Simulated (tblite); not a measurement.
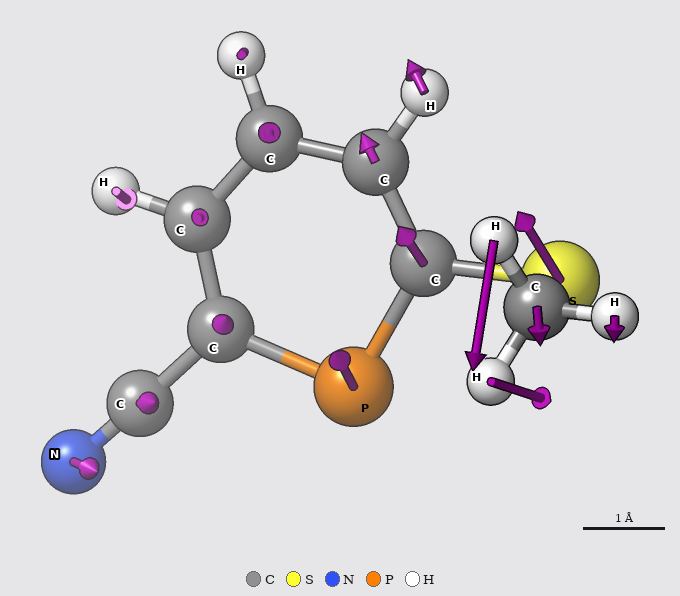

A relaxation of C7H6NPS. The starting structure is drawn; purple arrows show the displacements, at their true length. The two geometries are superimposed by the best rigid fit.

The picture is a ball-and-stick view, seen at a tilt.

These are results of GFN2-xTB geometry optimisation, gas phase in tblite 0.8.0, not measurements. 

What did the optimiser do to the structure, and how much energy did it gain?

Answer. An H atom moves most after the best rigid fit: 1.66 Å. Largest moves by element: H 1.66 Å, S 1.38 Å, P 1.08 Å, C 0.78 Å, N 0.70 Å. Among the contacts that change: C–P 1.835 → 1.754 Å, C–C 1.409 → 1.385 Å, C–S 1.786 → 1.763 Å, C–C 1.432 → 1.411 Å. Among the angles between lasting bonds that change: S–C–C 120.8° → 115.2°, S–C–P 116.0° → 119.9°, C–C–P 123.0° → 126.3°. Among other motions, torsion angles change about C–S by about 90°. Over 143 geometry steps the energy falls by 11.4 kcal/mol.

The GFN2-xTB geometry optimisation behind this (16 atoms in its input) needed 1.2 s of wall time on one thread of Arm Neoverse V1, with a peak memory of 0.18 GiB. The host was shared, so the time is rough.
